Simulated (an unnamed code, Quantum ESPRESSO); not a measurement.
# Band offsets of the AlP/GaP(110) superlattice, 5 + 5 layers, a = 5.4 Å, part 2 of 7

How do the band edges meet in the AlP/GaP(110) superlattice, 5 + 5 layers, a = 5.4 Å?

Quantum ESPRESSO 7.5; plane-wave DFT, LDA, GBRV ultrasoft pseudopotentials; cross-check by the unnamed code with PAW datasets.

So far. Step 3 (SCF with pw.x of bulk AlP): The run needed 8 iterations to bring the estimated error under 1e-07 Ry.

### Step 4. Band structure of bulk AlP

A bands run reads the converged density and follows the path given under K_POINTS.

The input, a.bands.in:

```
&control
  prefix = 'a.bands'
  outdir = './out'
  pseudo_dir = './pseudo'
  calculation = 'bands'
/
&system
  ibrav = 0
  nat = 4
  ntyp = 2
  ecutwfc = 40
  ecutrho = 200
  occupations = 'smearing'
  smearing = 'fd'
  degauss = 0.002
  nbnd = 16
/
&electrons
  conv_thr = 1e-07
  mixing_beta = 0.5
  electron_maxstep = 120
/
ATOMIC_SPECIES
  Al  26.9815  al_lda_v1.uspp.F.UPF
  P   30.9738  p_lda_v1.5.uspp.F.UPF
CELL_PARAMETERS angstrom
  5.40000000000000 0.00000000000000 0.00000000000000
  0.00000000000000 3.81837661840736 0.00000000000000
  0.00000000000000 0.00000000000000 3.81837661840736
ATOMIC_POSITIONS crystal
  Al  0.000000000000 0.000000000000 0.000000000000
  P   0.250000000000 0.500000000000 0.000000000000
  Al  0.500000000000 0.500000000000 0.500000000000
  P   0.750000000000 0.000000000000 0.500000000000
K_POINTS crystal_b
6
  0.0000000000 0.0000000000 0.0000000000 20
  1.0000000000 0.0000000000 0.0000000000 1
  0.0000000000 0.0000000000 0.0000000000 20
  0.5000000000 0.0000000000 0.5000000000 1
  0.0000000000 0.0000000000 0.0000000000 20
  0.0000000000 0.5000000000 0.5000000000 1
```

Command:

```bash
> cp -r out/a.save out/a.bands.save
> cp out/a.xml out/a.bands.xml
> OMP_NUM_THREADS=1 mpirun -n 4 pw.x -nk 4 -in a.bands.in > a.bands.out
```

Log:

```text
[banner, memory and clock lines left out]
Program PWSCF v.7.5 starts

          URL

     Atomic positions and unit cell read from directory:
     ./out/a.bands.save/

     Found identity + ( -0.5000 -0.5000 -0.5000) symmetry
     This is a supercell, fractional translations are disabled
     Message from routine setup:
     using ibrav=0 with symmetry is DISCOURAGED, use correct ibrav instead

     G-vector sticks info

     bravais-lattice index     =            0
     lattice parameter (alat)  =      10.2045  a.u.
     unit-cell volume          =     531.3099 (a.u.)^3
     number of atoms/cell      =            4
     number of atomic types    =            2
     number of electrons       =        16.00
     number of Kohn-Sham states=           16
     kinetic-energy cutoff     =      40.0000  Ry
     charge density cutoff     =     200.0000  Ry
     Exchange-correlation=  SLA  PZ   NOGX NOGC
                           (   1   1   0   0   0   0   0)

     celldm(1)=  10.204521  celldm(2)=   0.000000  celldm(3)=   0.000000
     celldm(4)=   0.000000  celldm(5)=   0.000000  celldm(6)=   0.000000

     crystal axes: (cart. coord. in units of alat)
               a(1) = (   1.000000   0.000000   0.000000 )
               a(2) = (   0.000000   0.707107   0.000000 )
               a(3) = (   0.000000   0.000000   0.707107 )

     reciprocal axes: (cart. coord. in units 2 pi/alat)
               b(1) = (  1.000000  0.000000  0.000000 )
               b(2) = (  0.000000  1.414214  0.000000 )
               b(3) = (  0.000000  0.000000  1.414214 )

     PseudoPot. # 1 for Al read from file:
     ./pseudo/al_lda_v1.uspp.F.UPF
     Pseudo is Ultrasoft + core correction, Zval =  3.0
     Generated by new atomic code, or converted to UPF format
     Using radial grid of  893 points,  3 beta functions with:
                l(1) =   0
                l(2) =   1
                l(3) =   2
     Q(r) pseudized with  8 coefficients,  rinner =    0.900   0.900   0.900
                                                       0.900   0.900

     PseudoPot. # 2 for P  read from file:
     ./pseudo/p_lda_v1.5.uspp.F.UPF
     Pseudo is Ultrasoft + core correction, Zval =  5.0
     Generated by new atomic code, or converted to UPF format
     Using radial grid of  903 points,  6 beta functions with:
                l(1) =   0
                l(2) =   0
                l(3) =   1
                l(4) =   1
                l(5) =   2
                l(6) =   2
     Q(r) pseudized with  8 coefficients,  rinner =    1.300   1.300   1.300
                                                       1.300   1.300

     atomic species   valence    mass     pseudopotential
     Al                3.00    26.98150     Al( 1.00)
     P                 5.00    30.97380     P ( 1.00)

      8 Sym. Ops. (no inversion) found

   Cartesian axes

     site n.     atom                  positions (alat units)
         1        Al     tau(   1) = (   0.0000000   0.0000000   0.0000000  )
         2        P      tau(   2) = (   0.2500000   0.3535534   0.0000000  )
         3        Al     tau(   3) = (   0.5000000   0.3535534   0.3535534  )
         4        P      tau(   4) = (   0.7500000   0.0000000   0.3535534  )

     number of k points=    63  Fermi-Dirac smearing, width (Ry)=  0.0020
                       cart. coord. in units 2pi/alat
        k(    1) = (   0.0000000   0.0000000   0.0000000), wk =   0.0317460
        k(    2) = (   0.0500000   0.0000000   0.0000000), wk =   0.0317460
        k(    3) = (   0.1000000   0.0000000   0.0000000), wk =   0.0317460
        k(    4) = (   0.1500000   0.0000000   0.0000000), wk =   0.0317460
        k(    5) = (   0.2000000   0.0000000   0.0000000), wk =   0.0317460
        k(    6) = (   0.2500000   0.0000000   0.0000000), wk =   0.0317460
        k(    7) = (   0.3000000   0.0000000   0.0000000), wk =   0.0317460
        k(    8) = (   0.3500000   0.0000000   0.0000000), wk =   0.0317460
        k(    9) = (   0.4000000   0.0000000   0.0000000), wk =   0.0317460
        k(   10) = (   0.4500000   0.0000000   0.0000000), wk =   0.0317460
        k(   11) = (   0.5000000   0.0000000   0.0000000), wk =   0.0317460
        k(   12) = (   0.5500000   0.0000000   0.0000000), wk =   0.0317460
        k(   13) = (   0.6000000   0.0000000   0.0000000), wk =   0.0317460
        k(   14) = (   0.6500000   0.0000000   0.0000000), wk =   0.0317460
        k(   15) = (   0.7000000   0.0000000   0.0000000), wk =   0.0317460
        k(   16) = (   0.7500000   0.0000000   0.0000000), wk =   0.0317460
        k(   17) = (   0.8000000   0.0000000   0.0000000), wk =   0.0317460
        k(   18) = (   0.8500000   0.0000000   0.0000000), wk =   0.0317460
        k(   19) = (   0.9000000   0.0000000   0.0000000), wk =   0.0317460
        k(   20) = (   0.9500000   0.0000000   0.0000000), wk =   0.0317460
        k(   21) = (   1.0000000   0.0000000   0.0000000), wk =   0.0317460
        k(   22) = (   0.0000000   0.0000000   0.0000000), wk =   0.0317460
        k(   23) = (   0.0250000   0.0000000   0.0353553), wk =   0.0317460
        k(   24) = (   0.0500000   0.0000000   0.0707107), wk =   0.0317460
        k(   25) = (   0.0750000   0.0000000   0.1060660), wk =   0.0317460
        k(   26) = (   0.1000000   0.0000000   0.1414214), wk =   0.0317460
        k(   27) = (   0.1250000   0.0000000   0.1767767), wk =   0.0317460
        k(   28) = (   0.1500000   0.0000000   0.2121320), wk =   0.0317460
        k(   29) = (   0.1750000   0.0000000   0.2474874), wk =   0.0317460
        k(   30) = (   0.2000000   0.0000000   0.2828427), wk =   0.0317460
        k(   31) = (   0.2250000   0.0000000   0.3181981), wk =   0.0317460
        k(   32) = (   0.2500000   0.0000000   0.3535534), wk =   0.0317460
        k(   33) = (   0.2750000   0.0000000   0.3889087), wk =   0.0317460
        k(   34) = (   0.3000000   0.0000000   0.4242641), wk =   0.0317460
        k(   35) = (   0.3250000   0.0000000   0.4596194), wk =   0.0317460
        k(   36) = (   0.3500000   0.0000000   0.4949747), wk =   0.0317460
        k(   37) = (   0.3750000   0.0000000   0.5303301), wk =   0.0317460
        k(   38) = (   0.4000000   0.0000000   0.5656854), wk =   0.0317460
        k(   39) = (   0.4250000   0.0000000   0.6010408), wk =   0.0317460
        k(   40) = (   0.4500000   0.0000000   0.6363961), wk =   0.0317460
        k(   41) = (   0.4750000   0.0000000   0.6717514), wk =   0.0317460
        k(   42) = (   0.5000000   0.0000000   0.7071068), wk =   0.0317460
        k(   43) = (   0.0000000   0.0000000   0.0000000), wk =   0.0317460
        k(   44) = (   0.0000000   0.0353553   0.0353553), wk =   0.0317460
[...]
-6.4681  -4.1941  -0.1432   2.5600   3.0402   4.2632   5.0460   5.0461
     6.8906   7.9997   8.8680   9.8417   9.8417   9.9500  13.5993  13.5994

          k = 0.1250 0.0000 0.1768 (  2272 PWs)   bands (ev):

    -6.4038  -4.2436  -0.0542   2.4174   3.0951   3.8844   4.9937   4.9938
     7.0256   8.3112   8.8611   9.9350   9.9350  10.2345  13.4662  13.4662

          k = 0.1500 0.0000 0.2121 (  2278 PWs)   bands (ev):

    -6.3259  -4.2981   0.0309   2.2954   3.1613   3.4855   4.9355   4.9355
     7.1645   8.6788   8.8045  10.0303  10.0303  10.5805  13.3573  13.3574

          k = 0.1750 0.0000 0.2475 (  2284 PWs)   bands (ev):

    -6.2352  -4.3552   0.0977   2.2139   3.0772   3.2379   4.8734   4.8735
     7.3097   8.7219   9.0889  10.1174  10.1174  10.9578  13.2887  13.2888

          k = 0.2000 0.0000 0.2828 (  2267 PWs)   bands (ev):

    -6.1323  -4.4130   0.1316   2.1904   2.6671   3.3243   4.8098   4.8098
     7.4634   8.6275   9.5274  10.1859  10.1860  11.3476  12.9306  13.1045

          k = 0.2250 0.0000 0.3182 (  2267 PWs)   bands (ev):

    -6.0182  -4.4696   0.1242   2.2351   2.2609   3.4192   4.7463   4.7463
     7.6262   8.5293   9.9766  10.2282  10.2282  11.7365  12.4587  12.6677

          k = 0.2500 0.0000 0.3536 (  2259 PWs)   bands (ev):

    -5.8942  -4.5238   0.0771   1.8631   2.3468   3.5213   4.6846   4.6846
     7.7975   8.4323  10.2411  10.2411  10.3982  12.0491  12.1122  12.2499

          k = 0.2750 0.0000 0.3889 (  2261 PWs)   bands (ev):

    -5.7618  -4.5745   0.0003   1.4780   2.5151   3.6290   4.6259   4.6259
     7.9745   8.3397  10.2267  10.2267  10.6680  11.8247  11.8539  12.4601

          k = 0.3000 0.0000 0.4243 (  2286 PWs)   bands (ev):

    -5.6231  -4.6208  -0.0937   1.1095   2.7262   3.7401   4.5713   4.5714
     8.1512   8.2536  10.1912  10.1912  10.5859  11.4831  11.9852  12.7625

          k = 0.3250 0.0000 0.4596 (  2282 PWs)   bands (ev):

    -5.4808  -4.6622  -0.1939   0.7617   2.9665   3.8521   4.5217   4.5217
     8.1756   8.3161  10.1422  10.1422  10.2939  11.1406  12.3887  13.0003

          k = 0.3500 0.0000 0.4950 (  2276 PWs)   bands (ev):

    -5.3385  -4.6984  -0.2919   0.4393   3.2243   3.9618   4.4776   4.4777
     8.1066   8.4457   9.9892  10.0871  10.0871  10.8301  12.8383  13.1628

          k = 0.3750 0.0000 0.5303 (  2276 PWs)   bands (ev):

    -5.2005  -4.7291  -0.3820   0.1477   3.4880   4.0657   4.4396   4.4397
     8.0474   8.4966   9.7656  10.0319  10.0319  10.5558  13.2315  13.2557

          k = 0.4000 0.0000 0.5657 (  2286 PWs)   bands (ev):

    -5.0725  -4.7543  -0.4601  -0.1069   3.7452   4.1596   4.4081   4.4082
     7.9985   8.4275   9.6799   9.9814   9.9814  10.3220  13.2984  13.4631

          k = 0.4250 0.0000 0.6010 (  2292 PWs)   bands (ev):

    -4.9612  -4.7738  -0.5232  -0.3171   3.9804   4.2392   4.3834   4.3834
     7.9602   8.2661   9.7113   9.9390   9.9390  10.1334  13.3119  13.4937

          k = 0.4500 0.0000 0.6364 (  2290 PWs)   bands (ev):

    -4.8741  -4.7877  -0.5696  -0.4752   4.1745   4.3000   4.3656   4.3656
     7.9326   8.0892   9.7883   9.9072   9.9072   9.9946  13.3119  13.4185

          k = 0.4750 0.0000 0.6718 (  2307 PWs)   bands (ev):

    -4.8182  -4.7961  -0.5979  -0.5738   4.3049   4.3382   4.3548   4.3549
     7.9161   7.9584   9.8551   9.8874   9.8875   9.9095  13.3085  13.3387

          k = 0.5000 0.0000 0.7071 (  2316 PWs)   bands (ev):

    -4.7989  -4.7989  -0.6074  -0.6074   4.3512   4.3512   4.3513   4.3513
     7.9105   7.9105   9.8808   9.8808   9.8808   9.8808  13.3068  13.3068

          k = 0.0000 0.0000 0.0000 (  2277 PWs)   bands (ev):

    -6.5839  -4.0927  -0.3423   2.9408   2.9408   5.1510   5.1511   5.1511
     6.5308   7.4596   8.5031   9.6412   9.6412   9.6412  13.9829  13.9830

          k = 0.0000 0.0354 0.0354 (  2277 PWs)   bands (ev):

    -6.5742  -4.0913  -0.3346   2.9097   2.9152   5.0887   5.1266   5.1267
     6.5845   7.5135   8.5694   9.6101   9.6782   9.6783  13.8869  13.9950

          k = 0.0000 0.0707 0.0707 (  2273 PWs)   bands (ev):

    -6.5451  -4.0873  -0.3119   2.8214   2.8440   4.9154   5.0562   5.0563
     6.7397   7.6704   8.7528   9.5202   9.7867   9.7868  13.6276  14.0310

          k = 0.0000 0.1061 0.1061 (  2273 PWs)   bands (ev):

    -6.4967  -4.0810  -0.2751   2.6888   2.7406   4.6612   4.9467   4.9468
     6.9826   7.9180   9.0165   9.3807   9.9594   9.9594  13.2695  14.0909

          k = 0.0000 0.1414 0.1414 (  2283 PWs)   bands (ev):

    -6.4294  -4.0730  -0.2257   2.5281   2.6210   4.3551   4.8076   4.8076
     7.2957   8.2413   9.2020   9.3187  10.1866  10.1866  12.8794  14.1748

          k = 0.0000 0.1768 0.1768 (  2285 PWs)   bands (ev):

    -6.3433  -4.0640  -0.1664   2.3552   2.4994   4.0180   4.6481   4.6482
     7.6626   8.6261   8.9991   9.6054  10.4586  10.4586  12.5233  13.8137

          k = 0.0000 0.2121 0.2121 (  2292 PWs)   bands (ev):

    -6.2392  -4.0550  -0.1012   2.1850   2.3872   3.6631   4.4768   4.4769
     8.0670   8.7796   9.0608   9.8096  10.7665  10.7665  12.2805  13.1944

          k = 0.0000 0.2475 0.2475 (  2280 PWs)   bands (ev):

    -6.1175  -4.0469  -0.0358   2.0310   2.2925   3.2990   4.3005   4.3006
     8.4902   8.5520   9.5363   9.8501  11.1031  11.1031  12.2377  12.6049

          k = 0.0000 0.2828 0.2828 (  2272 PWs)   bands (ev):

    -5.9792  -4.0403   0.0218   1.9067   2.2210   2.9309   4.1247   4.1247
     8.3224   8.9025   9.7068  10.0455  11.4625  11.4625  12.0743  12.3255

          k = 0.0000 0.3182 0.3182 (  2264 PWs)   bands (ev):

    -5.8253  -4.0361   0.0622   1.8251   2.1767   2.5623   3.9535   3.9535
     8.0951   9.2417   9.4451  10.5827  11.6644  11.7277  11.8402  11.8402

          k = 0.0000 0.3536 0.3536 (  2262 PWs)   bands (ev):

    -5.6573  -4.0346   0.0768   1.7964   2.1617   2.1962   3.7902   3.7903
     7.8732   9.1373   9.3852  11.1134  11.1768  11.4974  12.2328  12.2328

          k = 0.0000 0.3889 0.3889 (  2264 PWs)   bands (ev):

    -5.4769  -4.0361   0.0622   1.8251   1.8350   2.1767   3.6374   3.6374
     7.6590   8.8265   9.2417  10.5827  11.6644  11.7277  12.6377  12.6377

          k = 0.0000 0.4243 0.4243 (  2264 PWs)   bands (ev):

    -5.2866  -4.0403   0.0218   1.4816   1.9067   2.2210   3.4968   3.4969
     7.4546   8.5351   8.9025  10.0455  12.0743  12.3255  13.0532  13.0532

          k = 0.0000 0.4596 0.4596 (  2260 PWs)   bands (ev):

    -5.0894  -4.0469  -0.0358   1.1394   2.0310   2.2925   3.3702   3.3702
     7.2621   8.2747   8.4902   9.5363  12.6048  12.9370  13.4777  13.4777

          k = 0.0000 0.4950 0.4950 (  2264 PWs)   bands (ev):

    -4.8897  -4.0550  -0.1012   0.8129   2.1850   2.3872   3.2584   3.2585
     7.0845   8.0506   8.0670   9.0608  13.1944  13.5584  13.9101  13.9101

          k = 0.0000 0.5303 0.5303 (  2260 PWs)   bands (ev):

    -4.6931  -4.0640  -0.1664   0.5081   2.3552   2.4994   3.1626   3.1627
     6.9254   7.6626   7.8643   8.6261  13.8137  14.1853  14.3492  14.3493

          k = 0.0000 0.5657 0.5657 (  2270 PWs)   bands (ev):

    -4.5072  -4.0730  -0.2257   0.2330   2.5280   2.6210   3.0834   3.0834
     6.7888   7.2958   7.7153   8.2413  14.4435  14.7934  14.7934  14.8117

          k = 0.0000 0.6010 0.6010 (  2272 PWs)   bands (ev):

    -4.3420  -4.0810  -0.2750  -0.0022   2.6888   2.7406   3.0212   3.0213
     6.6783   6.9826   7.6019   7.9180  15.0631  15.2388  15.2389  15.4260

          k = 0.0000 0.6364 0.6364 (  2276 PWs)   bands (ev):

    -4.2096  -4.0873  -0.3119  -0.1849   2.8214   2.8440   2.9766   2.9767
     6.5971   6.7398   7.5224   7.6704  15.6375  15.6760  15.6760  15.9825

          k = 0.0000 0.6718 0.6718 (  2276 PWs)   bands (ev):

    -4.1229  -4.0913  -0.3346  -0.3019   2.9096   2.9152   2.9497   2.9498
     6.5475   6.5845   7.4752   7.5135  16.0707  16.0708  16.0896  16.2433

          k = 0.0000 0.7071 0.7071 (  2276 PWs)   bands (ev):

    -4.0927  -4.0927  -0.3423  -0.3423   2.9407   2.9407   2.9408   2.9408
     6.5309   6.5309   7.4596   7.4596  16.2728  16.2728  16.2728  16.2728

     XML data file, pseudopotentials, collected wavefunctions

```

Hardware: 4 MPI ranks of Arm Neoverse V1, shared host.

Numbers from this step:

* valence top, on the run's zero: 5.151 eV
* conduction bottom, on the run's zero: 6.531 eV
* gap by band count: 1.380 eV

Band numbers count within the set of bands kept for display; the cell holds two formula units, so the X point along 001 folds onto the zone centre. Electronic bands along the path, in eV, zero at the Fermi level, which the smearing puts inside the gap; v1 is the highest filled band, c1 the lowest empty one:

| point | v4 | v3 | v2 | v1 | c1 | c2 | c3 | c4 |
| --- | --- | --- | --- | --- | --- | --- | --- | --- |
| L | -1.48 | -1.48 | -1.48 | -1.48 | 2.08 | 2.08 | 4.05 | 4.05 |
| Γ | -2.89 | -0.68 | -0.68 | -0.68 | 0.70 | 1.63 | 2.67 | 3.81 |
| X | -2.89 | -2.89 | -2.89 | -2.89 | 0.70 | 0.70 | 1.63 | 1.63 |

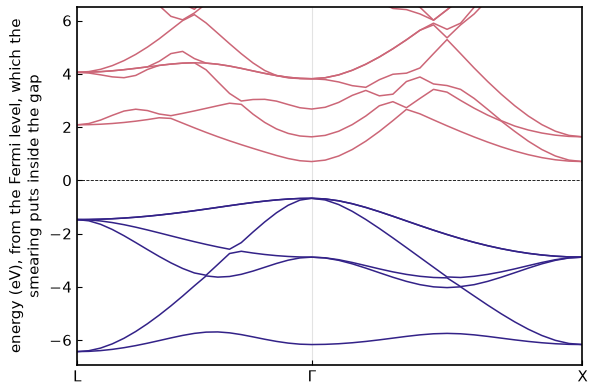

Electronic bands along the path; lines of filled and empty bands in two colours.

### Step 5. Electrostatic potential of bulk AlP

plot_num = 11 writes the bare and Hartree potential, whose mean serves as the common reference.

The input, a.pot.in:

```
&inputpp
  prefix = 'a'
  outdir = './out'
  filplot = 'a.pot.dat'
  plot_num = 11
/
```

Command:

```bash
> OMP_NUM_THREADS=1 mpirun -n 4 pp.x -in a.pot.in > a.pot.out
```

Log:

```text
[banner, memory and clock lines left out]
Program POST-PROC v.7.5 starts

          URL

     ./out/a.save/

     IMPORTANT: XC functional enforced from input :
     Exchange-correlation= PZ
                           (   1   1   0   0   0   0   0)
     Any further DFT definition will be discarded
     Please, verify this is what you really want

     Calling punch_plot, plot_num =  11
     Writing data to file  a.pot.dat
     Message from routine chdens:
     namelist plot not found or invalid, exiting
```

Electrostatic potential energy of an electron; zero at the Fermi level, which the smearing puts inside the gap. Table of potential energy, planar mean by z:

| z (Å) | potential energy, planar mean (eV) |
| --- | --- |
| 0.00 | -9.75 |
| 0.32 | -7.10 |
| 0.53 | -3.75 |
| 0.85 | -0.568 |
| 1.17 | -1.19 |
| 1.38 | -3.75 |
| 1.70 | -8.50 |
| 2.02 | -9.43 |
| 2.33 | -5.44 |
| 2.55 | -2.27 |
| 2.86 | -0.367 |
| 3.18 | -2.27 |
| 3.39 | -5.44 |
| 3.71 | -9.43 |

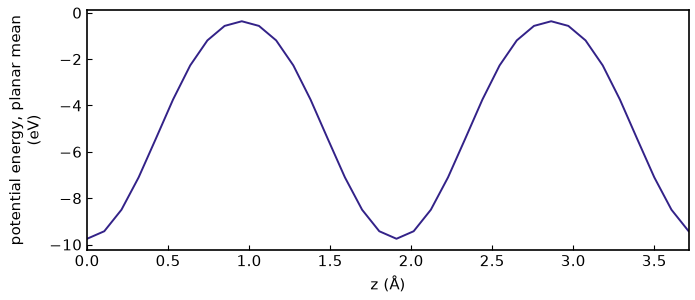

Potential energy, planar mean, plotted against z.

### Step 6. Macroscopic average of bulk AlP

average.x takes the planar mean and smooths it over a window of one repeat.

The input, a.avg.in:

```
1
a.pot.dat
1.0
40
3
7.2156860495
```

Command:

```bash
> OMP_NUM_THREADS=1 average.x < a.avg.in > a.avg.out
```

Log:

```text
[banner, memory and clock lines left out]
Program AVERAGE v.7.5 starts

          URL

     Reading header from file  a.pot.dat
     Reading data from file  a.pot.dat
     Output written to file avg.dat

[...]
```

Read from the output:

```
average.x's running mean over the crystal, on the run's own zero                  : 1.017 eV
mean potential by an exact Fourier window over the crystal, on the run's own zero : 1.017 eV
```

Electrostatic potential energy of an electron; zero at the Fermi level, which the smearing puts inside the gap; window 3.8184 Å. The potential energy, running mean stays at -4.81 eV for z from 0 to 3.72 Å.

[end of part 2 of 7]

[Logs are printed without paths, hosts, clocks, repeated set-up lines and the standing remarks that a program may print on its own settings, such as how far it seeks lower states.]

[Hosts, paths, dates, database ids (printed as entryN), source tags and the programs' standing remarks are cut or masked in the printed files.]

[Maps of the electrostatic potential energy from the unnamed code leave out the sawtooth potential of an applied field or a dipole correction, so their vacuum need not be flat; planar profiles and work functions include it.]
